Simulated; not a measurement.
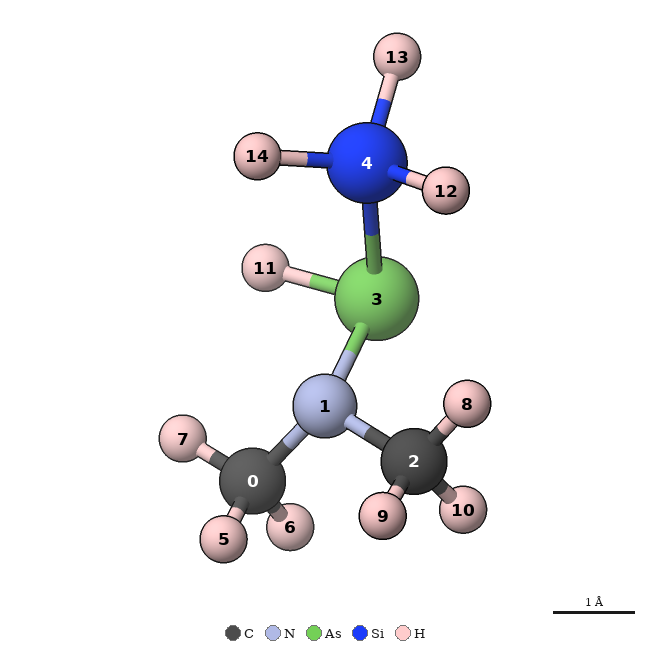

The picture shows the input geometry. Atoms are numbered from 0, in the order of the input.

The calculation was set up as follows.

```yaml
crystal:
  periodic: [false, false, false]
  atoms:
    - {symbol: C, position_ang: [-1.534886, -0.021423, 1.226403]}
    - {symbol: N, position_ang: [-0.313404, 0.169620, 0.474941]}
    - {symbol: C, position_ang: [0.740012, 0.712273, 1.309088]}
    - {symbol: As, position_ang: [0.275140, -1.418921, -0.375103]}
    - {symbol: Si, position_ang: [0.977741, -0.245202, -2.313556]}
    - {symbol: H, position_ang: [-1.837439, 0.935822, 1.664442]}
    - {symbol: H, position_ang: [-1.441522, -0.748913, 2.051498]}
    - {symbol: H, position_ang: [-2.336945, -0.355379, 0.565191]}
    - {symbol: H, position_ang: [1.650455, 0.862936, 0.723416]}
    - {symbol: H, position_ang: [0.427849, 1.690235, 1.689581]}
    - {symbol: H, position_ang: [0.991952, 0.077837, 2.175805]}
    - {symbol: H, position_ang: [-1.075212, -1.724725, -1.017332]}
    - {symbol: H, position_ang: [2.103619, 0.644529, -1.922813]}
    - {symbol: H, position_ang: [1.471289, -1.204767, -3.339478]}
    - {symbol: H, position_ang: [-0.120448, 0.575378, -2.882882]}
basis:
  gaussian: {orbitals: def2-SVP}
hamiltonian: {xc: {name: revPBE}, dispersion: d3bjatm}
md: {timestep: 0.5 fs, n_steps: 30, ensemble: nve, temperature: 700, initial_velocities: maxwell_boltzmann, seed: 918}
```

Command:

```sh
dft run in.yaml --threads 4 --pin off --events-out ev --progress --plain --max-ram 11315MiB
```

Result (its end):

```
mean field -72424.57939969 eV, -2661.5542017955 hartree, gradient 2.1e-5 eV, S^2 0.000000; 1 other end points of the search recorded, 0 dependent functions left out
the calculation of the forces begins
reference -72424.57944809 eV, -2661.5542035743 hartree; 38, 38 occupied and 104, 104 virtual orbitals, 1627 factors
md step    30: t =    15.00 fs  T =   423.9 K  F+E_penalty+E_count = -72425.50772004 eV  E_kin = 0.712327 eV  conserved = -72424.79539326 eV  (31 SCF iters)
Total energy: -72425.50776845 eV, -2661.5883187181 hartree
Atom 0 at    -1.520186    -0.027286     1.130856 Å, force    -2.603241    -0.237635     0.531274 eV/Å
Atom 1 at    -0.304348     0.195887     0.386992 Å, force     0.048661     0.837260     1.500360 eV/Å
Atom 2 at     0.758511     0.646260     1.307955 Å, force     0.558356     1.448702     0.879753 eV/Å
Atom 3 at     0.286280    -1.415823    -0.348799 Å, force     0.925958    -1.155338    -0.496724 eV/Å
Atom 4 at     0.933193    -0.227112    -2.286484 Å, force    -0.405416    -0.318614    -1.081502 eV/Å
Atom 5 at    -1.807130     0.823596     1.801681 Å, force     0.346221     0.263357    -0.487918 eV/Å
Atom 6 at    -1.538059    -0.872839     1.903698 Å, force     0.384936     0.076376    -0.680720 eV/Å
Atom 7 at    -2.460333    -0.190752     0.457956 Å, force     1.411516     0.138376     0.634493 eV/Å
Atom 8 at     1.765919     0.699948     0.768723 Å, force    -0.903264    -0.001716     0.517272 eV/Å
Atom 9 at     0.520235     1.697181     1.748334 Å, force     0.205827    -1.023941    -0.962211 eV/Å
Atom 10 at     0.882801     0.055465     2.278669 Å, force    -0.025713    -0.183573    -0.814355 eV/Å
Atom 11 at    -1.030306    -1.763504    -1.015802 Å, force    -0.441875    -0.059289    -0.241779 eV/Å
Atom 12 at     2.118215     0.606443    -2.210610 Å, force     0.782851     0.747991     0.651315 eV/Å
Atom 13 at     1.393522    -1.124229    -3.376887 Å, force     0.028085    -0.657801    -0.237747 eV/Å
Atom 14 at    -0.119480     0.578792    -2.983615 Å, force    -0.312902     0.125845     0.288489 eV/Å
Dipole moment:    -0.114598    -0.008190     0.330498 e Å
```

Self-consistency was reached.

A run of the calculation behind this (15 atoms in its input) took 27 s of wall time on 4 threads of AMD EPYC 9R45. The host was shared with other jobs. The program was a development build.
